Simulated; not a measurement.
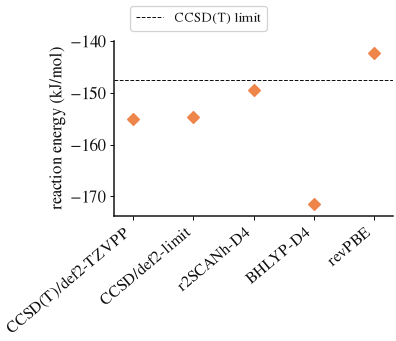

Electronic reaction energy of CH₆BClSn ([BH2][SnH2][CH2]Cl) + C₂H₆O (CCO) → C₂H₇BO (BOCC) + CH₅ClSn (Cl[CH2][SnH3]) (SMILES in brackets) at several levels (functionals in def2-TZVPP unless a basis is named), isolated molecules at PBE0-D4 triple-zeta geometries, minima by their frequencies, no zero-point or thermal terms. The line is frozen-core CCSD(T) at the basis limit (MP2 extrapolated from triple and quadruple zeta, plus CCSD(T) less MP2 in a smaller set). No dispersion term is added to revPBE. The distance of CCSD(T)/def2-TZVPP to the limit includes basis error. Core potentials past Kr. The limit lies 7.6 kJ/mol from CCSD(T)/def2-TZVPP, so the line itself is uncertain by a part of that.

Question: What do zero-point energy and temperature add?

Answer: Zero-point change −6.3 kJ/mol; at 298.15 K and 1 bar the CCSD(T) limit plus thermal terms gives an enthalpy of reaction of −153.5 and a free energy of −157.2 kJ/mol (harmonic PBE0-D4 modes, ideal gas).

Question: Give the values.

Answer:
| level | kJ/mol | less CCSD(T) limit |
| --- | --- | --- |
| CCSD(T)/def2-TZVPP | −155.1 | −7.6 |
| CCSD/def2-limit | −154.6 | −7.2 |
| r2SCANh-D4 | −149.4 | −2.0 |
| BHLYP-D4 | −171.4 | −24.0 |
| revPBE | −142.3 | 5.2 |
| CCSD(T) limit | −147.4 | 0.0 |

Note: outer-core shells are correlated without core-valence functions, which makes the correlated values less sure; spin-orbit coupling is left out, and with Sn it can shift these values; one conformer of each flexible molecule.
